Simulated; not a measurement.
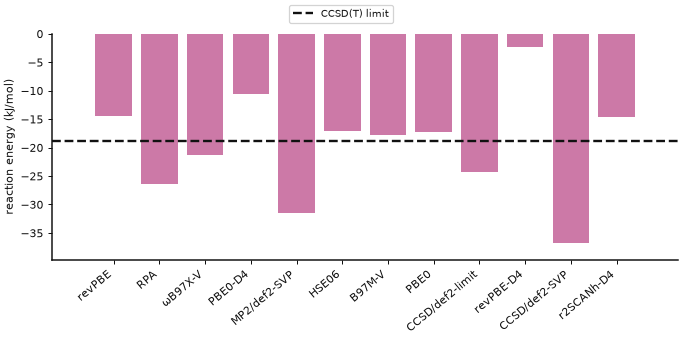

Electronic reaction energy of C₂H₁₀Si₂ (CC[SiH2][SiH3]) + H₂ ([H][H]) → C₂H₈Si (CC[SiH3]) + SiH₄ ([SiH4]) (SMILES in brackets) at several levels (functionals in def2-TZVPP unless a basis is named), isolated molecules at PBE0-D4 triple-zeta geometries, minima by their frequencies, no zero-point or thermal terms. The line is frozen-core CCSD(T) at the basis limit (MP2 extrapolated from triple and quadruple zeta, plus CCSD(T) less MP2 in a smaller set). RPA holds a correlation term that converges slowly with the basis, so part of the distance to the limit is basis error. No dispersion term is added to revPBE, HSE06 and PBE0. The distance of MP2/def2-SVP and CCSD/def2-SVP to the limit includes basis error.

**What range do the values span, the line included?**

From −36.8 kJ/mol (CCSD/def2-SVP) to −2.3 kJ/mol (revPBE-D4).

**Which level comes closest to the line (CCSD(T) limit), and which misses most?**

Closest B97M-V (−17.9 kJ/mol), against −18.8 kJ/mol; farthest CCSD/def2-SVP (−36.8 kJ/mol).

Caveats: one conformer of each flexible molecule.
